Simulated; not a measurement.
## Run report: LaC, single-point calculation

The run: single-point calculation of LaC (P-6m2, 2 atoms in the cell). Method and program: DFT, PBE, plane waves, PAW, no spin polarisation.

The structure was built on a prototype by a generator; it need not be a known phase.

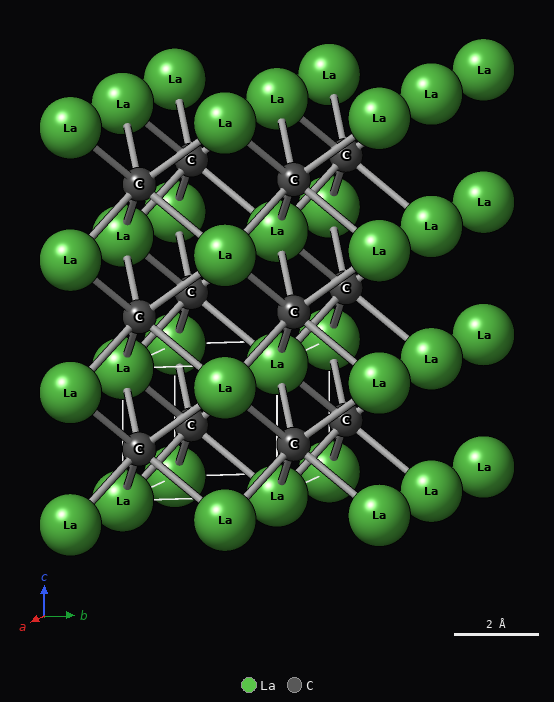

The input geometry (ball-and-stick view of the cell of the calculation, repeated 2 × 2 × 3, seen slightly off an axis). An atom can appear more than once, as a periodic image. Near neighbours in the periodic cell (some may lie outside the picture): La has 6 C at 2.70 Å; C has 6 La at 2.70 Å.

**Input**
```yaml
crystal:
  lattice:
    - [3.761546585414, 0.0, 0.0]
    - [-1.880773292707, 3.257594900488, 0.0]
    - [0.0, 0.0, 3.2120628345]
  atoms:
    - { symbol: La, position: [-3.700743415525e-17, 0.0, 0.0] }
    - { symbol: C, position: [0.6666666666667, 0.3333333333333, 0.5] }
basis:
  ecutwfc: 420
  ecutrho_ratio: 4
kpoints:
  mp_grid: { grid: [12, 12, 12], shift: [0.5, 0.5, 0.5] }
hamiltonian:
  xc: pbe
scf:
  occupations: { method: gaussian, width: 0.05 }
output:
  forces: true
  stress: true
  write_density: true
  write_potential: true
  elf: true
  volumetric_format: npy
```

Hardware: 2 threads of Arm Neoverse V1, 24 GiB of memory available, shared host.

Run as:
```bash
dft run input.yaml --threads 2 --pin off --max-ram 2662MiB --backend cpu --events-out ev --progress --plain --runs-dir out
```

**What the program printed**
```
Warning: crystal.symmetry: narrowed to the stabiliser of the k-point mesh — unitary ops 12 → 4; excluded 8 operations that carry a point of the 12×12×12 mesh (shift [0.5, 0.5, 0.5]) off the mesh (the run samples exactly the mesh kpoints.mp_grid names, as under crystal.symmetry.detect: false, and its converged state has the mesh's symmetry, not the crystal's; ε∞, the Born charges and the force constants of a linear response (`dielectric:` by the response, `phonons.method: dfpt`) are averaged over those of the crystal's operations that the state keeps within a tolerance, where `mesh_tensors`, `unaveraged_element` or `gamma_mean_max_change_ev_ang2` stands beside them; a row that `dielectric.field_direction` solves alone is averaged likewise, with nothing beside; a Γ-centred mesh of equal divisions is mapped onto itself by every operation and keeps the whole group, as does a half-shifted one under kpoints.further_shifts: images)
Engine: dft, aarch64-unknown-linux-gnu
Pseudopotentials: kind: paw
Pseudopotential: La, paw, valence charge 11, recommended cutoff 420 eV (normal), La.paw
Pseudopotential: C, paw, valence charge 4, recommended cutoff 420 eV (normal), C.paw
Functional definition: PBE
  parameter kappa = 0.804
  parameter beta = 0.06672455060314922
  exchange = pbe_x(kappa = kappa, mu = beta*pi^2/3)
  correlation = pbe_c(beta = beta)
Crystal: 2 atoms, lattice volume = 39.359 Å³
Basis set: ecut = 420 eV, 791 PW (Γ), exchange–correlation on 54×54×48 points (8 copies of the dense FFT grid, shifted against one another)
Bands: 12, of which v1, the nominal top of the filled ones, is band 8 counted from 1 (7 counted from 0)
Symmetry: 4 space group operations
k-points: 252 of 1728 (time reversal used)
Non-local potential: La, projectors of the file, l = 0: 3, l = 1: 2, l = 2: 2, l = 3: 3
Non-local potential: C, projectors of the file, l = 0: 2, l = 1: 2, l = 2: 1
PAW form: soft (Blöchl's): semilocal exchange-correlation on the pseudo side does not see the compensation charge
PAW one-centre angular grid: La, 590 points (default); XC on 64 Gauss nodes
PAW one-centre angular grid: C, 110 points (default); XC on 64 Gauss nodes
Initial density: superposition of atomic densities (neutral atoms: chi_scale 0, normalization atom), corrected by the library's trained network
Initial wavefunctions: pseudopotential atomic-orbital guess
Functional: x = pbe(κ = 0.804, μ = 0.2195149727645171), c = pbe(β = 0.06672455060314922)
SCF iter   1: F=—  HF=-6499.886549 eV  |F-HF|=—  |Δ(HF+E_count)|=         —  Δρ=6.37e-3  dr2=1.79e-2  ethr=1.77e-3  ⟨swp⟩=4.0  Hψ=13761  notcnv=0
preconditioner: auto → none  [metal: Δε(μ)=0.011 eV  Ē_g=11.316 eV  σ=0.050 eV  W_gap=0.12  n_scr=8 (ndim 8)  ℏωp=21.3 eV  f_vac=0.000  D(μ)=3.01/eV (n_scr^D=26)  sad-step TF]
SCF iter   2: F=—  HF=-6499.883699 eV  |F-HF|=—  |Δ(HF+E_count)|=   2.85e-3  Δρ=3.12e-3  dr2=3.23e-3  ethr=1.19e-4  ⟨swp⟩=2.0  Hψ=5884  notcnv=0
SCF iter   3: F=—  HF=-6499.884072 eV  |F-HF|=—  |Δ(HF+E_count)|=   3.73e-4  Δρ=1.91e-3  dr2=2.51e-3  ethr=2.15e-5  ⟨swp⟩=2.4  Hψ=5884  notcnv=0  defer=7
SCF iter   4: F=—  HF=-6499.883615 eV  |F-HF|=—  |Δ(HF+E_count)|=   4.57e-4  Δρ=3.90e-4  dr2=3.10e-5  ethr=1.67e-5  ⟨swp⟩=2.0  Hψ=4941  notcnv=0
SCF iter   5: F=—  HF=-6499.883630 eV  |F-HF|=—  |Δ(HF+E_count)|=   1.56e-5  Δρ=5.55e-5  dr2=9.36e-7  ethr=2.07e-7  ⟨swp⟩=2.6  Hψ=4740  notcnv=0  defer=26
SCF iter   6: F=-6499.883630 eV  HF=-6499.883630 eV  |F-HF|=9.31e-9  |Δ(HF+E_count)|=   7.62e-8  Δρ=1.56e-5  dr2=4.99e-8  ethr=6.67e-10  ⟨swp⟩=9.6  Hψ=21871  notcnv=0
SCF 1 converged in 6 iterations: F = -6499.883630 eV  dr2 = 4.99e-8
  Residual-converged pass: ⟨swp⟩=1.0  Hψ=4038  notcnv=0  max |occ|·‖R‖ = 7.1e-9 eV (tolerance 1.0e-8 eV)  dr2=4.99e-8  dr2_onsite=9.13e-9  max |Δocc| = 3.6e-10
  greatest PAW one-centre occupation: 0.972 electrons in one spin orbital (limit 2), on the La atom at site 0 (counted from 0), in its partial waves of l = 0
```

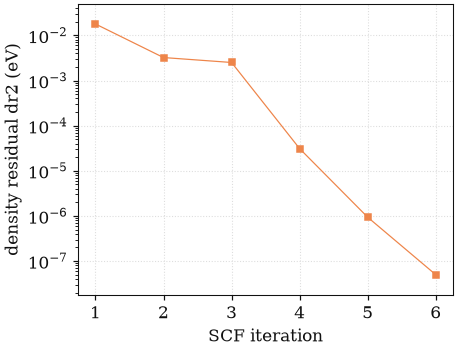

Convergence of the self-consistent field: density residual dr2 against the SCF iteration. The residual falls at every step.

```
SCF converged after 6 iterations
Free energy (F): -6499.883630 eV
Harris-Foulkes:  -6499.883630 eV  (|F-HF|=9.31e-9)
Internal energy: -6499.879844 eV  (E = F + TS)
E sigma→0 (E₀):  -6499.881737 eV
Entropy (-TS):   -0.003786 eV (-1.893 meV/atom)
Fermi energy:    11.317514 eV
--- Per-component energies (eV) ---
  E_band       = -7.691441
  E_kinetic    = 276.894609
  E_local      = -352.276285  (includes V_loc(G=0)·N_el)
  E_nonlocal   = 123.736520
  E_hartree    = 109.961103
  E_xc         = -186.750415
  E_vxc        = -206.274355  (∫ρ·V_xc dr)
  E_paw        = -5515.409583  (= ΣΔE_a)
  E_vpaw       = -69.694293  (= ΣTr[D̂ρ^β])
  E_aug_tail   = 0.000004  (compensation charges beyond the density's cutoff)
  E_ewald      = -956.035798
  E_smearing   = -0.003786  (= −TS)
  E_closure    = 0.000000  (closes the sum)
  Σ components = -6499.883630   (vs F -6499.883630, Δ=0.00e0)
--- Forces (eV/Å), atoms counted from 1 ---
  atom   1  La     0.00345049    -0.00199214     0.00000000
  atom   2  C     -0.00345023     0.00199199     0.00000000
  max |Σ_I F_I| component: 2.63e-7 eV/Å
--- Stress (GPa, compression-positive) ---
        0.137292      -0.071693       0.000000
       -0.071693       0.054507       0.000000
        0.000000       0.000000       0.038306
  P = ⅓ Tr σ = 0.0767 GPa (0.767 kbar)
--- Band table (eV; the first three rows and the last of 252) ---
  k-point 0: bands = ["-20.4191", "-3.7181", "-3.6434", "-3.0960", "2.4001", "10.1720", "10.3804", "11.3636", "12.5354", "13.5960", "14.3224", "14.3276"]
  k-point 1: bands = ["-20.3750", "-3.6880", "-3.6007", "-3.5297", "2.6919", "10.2561", "10.4350", "11.3515", "12.5168", "13.6820", "14.3070", "14.3296"]
  k-point 2: bands = ["-20.2970", "-4.2310", "-3.5850", "-3.5253", "3.1361", "10.3331", "10.5123", "10.7877", "13.0403", "13.8666", "14.2650", "14.3254"]
  k-point 251: bands = ["-19.9498", "-5.3144", "-4.3949", "-3.5351", "2.9034", "9.3557", "9.6826", "10.3787", "14.3319", "14.4468", "14.5503", "14.7312"]
```

**File rho_z.tsv**
```
# z_ang	rho[e/angstrom^3]
# format = dft-planar-average/11
# lattice	3.761546585	0.000000000	0.000000000
# lattice	-1.880773293	3.257594900	0.000000000
# lattice	0.000000000	0.000000000	3.212062835
# sites	2
# site	57	-0.000000000	0.000000000	0.000000000
# site	6	1.880773293	1.085864967	1.606031417
0.000000	5.023277e-1
0.133836	4.971488e-1
0.267672	4.823742e-1
0.401508	4.582101e-1
0.535344	4.230317e-1
0.669180	3.783373e-1
0.803016	3.339360e-1
0.936852	3.039575e-1
1.070688	2.963683e-1
1.204524	3.074978e-1
1.338360	3.261693e-1
1.472195	3.414736e-1
1.606031	3.471633e-1
1.739867	3.414736e-1
1.873703	3.261693e-1
2.007539	3.074978e-1
2.141375	2.963683e-1
2.275211	3.039575e-1
2.409047	3.339360e-1
2.542883	3.783373e-1
2.676719	4.230317e-1
2.810555	4.582101e-1
2.944391	4.823742e-1
3.078227	4.971488e-1
```

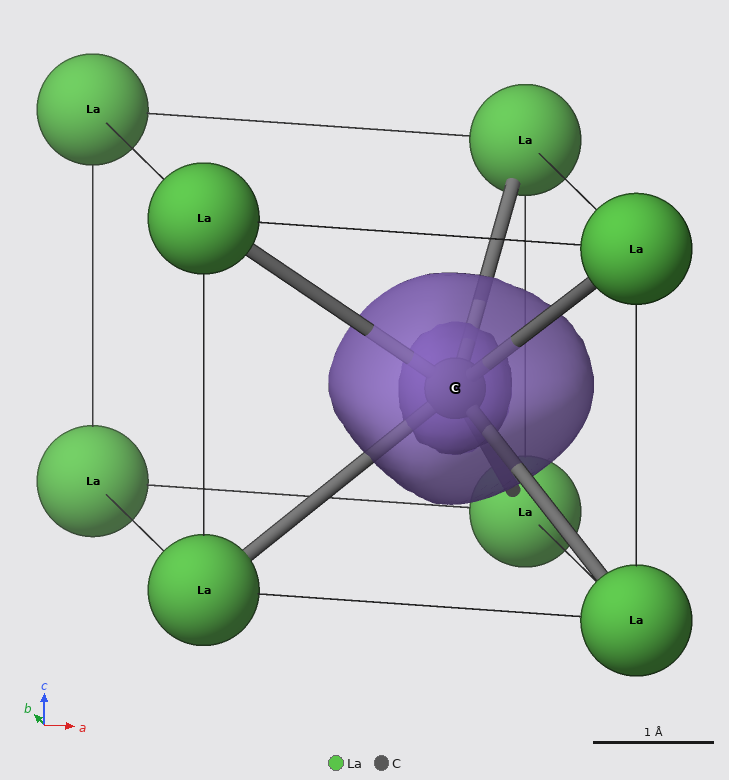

Isosurface of the electron localisation function at 0.7 (purple), seen slightly off an axis. Only the valence region is drawn (cores and ρ < 0.01 e/Å³ removed). Sticks mark near contacts. The outline is the cell set on symmetry axes. Profiles from the grid: La–C (2.70 Å): the ELF peaks at about 0.80 in the valence shell of C, 0.7 Å from its nucleus, and drops to about 0.20 between the two atoms (no shared pair; the contact is polar). In a PAW calculation such maps are meaningful between the atoms, not at the nuclei.

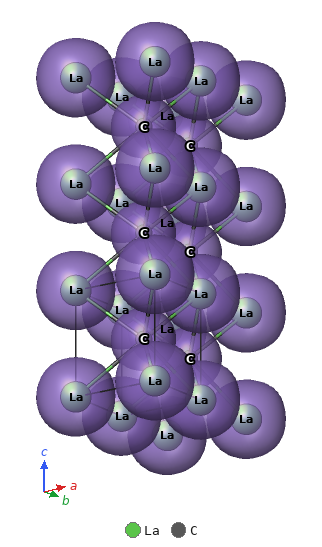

Isosurface of the valence pseudo-density at 0.4 e/Å³ (purple), seen at an oblique angle. Sticks mark near contacts. The outline is the cell set on symmetry axes. At this value the density breaks into separate islands; it holds about 70 % of the electrons treated as valence (semicore included). It is pinched off along the La–C (2.70 Å) contacts. On the grid the lowest density along these lines, outside the cores, is 0.29 e/Å³ (La–C, 2.70 Å).

**Key numbers**

- outcome: converged
- space group (tolerance 0.01 Å): P-6m2 (187)
- electrons treated: 15
- free energy: −6499.8836 eV
- Fermi energy: 11.318 eV
- pressure: 0.08 GPa
- largest force (length of the vector): 0.004 eV/Å
- wall time: 9.8 s (CPU time 19 s)
- peak memory: 0.42 GiB

**Notes**

Settings chosen away from the usual ones: kpoints.mp_grid.shift = [0.5, 0.5, 0.5], kpoints.mp_grid.grid = [12, 12, 12]. Warnings of the run: the k-point mesh lowers the symmetry that the run can use.
